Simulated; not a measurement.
# Bands of MoS₂ along high-symmetry lines

Two layers of MoS₂; a = 3.152 Å in the plane. These bands were computed with PBE (a plane-wave cutoff of 420 eV and 9 × 9 × 1 k-points). Dots are the computed points. Zero is the top of the valence band.

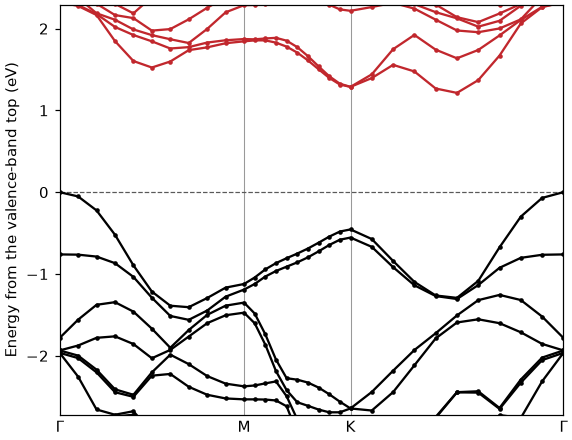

Along this path the valence-band top lies at Γ and the conduction-band bottom between K and Γ (about 50 % of the way from K). The gap between them is 1.21 eV and indirect; the smallest vertical gap is 1.74 eV, at K. PBE as a rule gives too small a gap, so the measured one is probably larger. Spin–orbit coupling isn't included.

| point | highest filled (eV) | lowest empty (eV) | difference (eV) |
| --- | --- | --- | --- |
| Γ | 0.00 | 2.32 | 2.32 |
| M | −1.12 | 1.84 | 2.97 |
| K | −0.46 | 1.29 | 1.74 |

Some of these levels lie outside the frame of the plot.

The run (SCF and bands, PBE, MoS2, 6 atoms, k-mesh 9×9×1, cutoff 420 eV) took 10 s on 1 × NVIDIA H100 80GB HBM3 (shared by up to 6 runs) with 3 threads of AMD EPYC 7R13 (Zen 3), shared host.
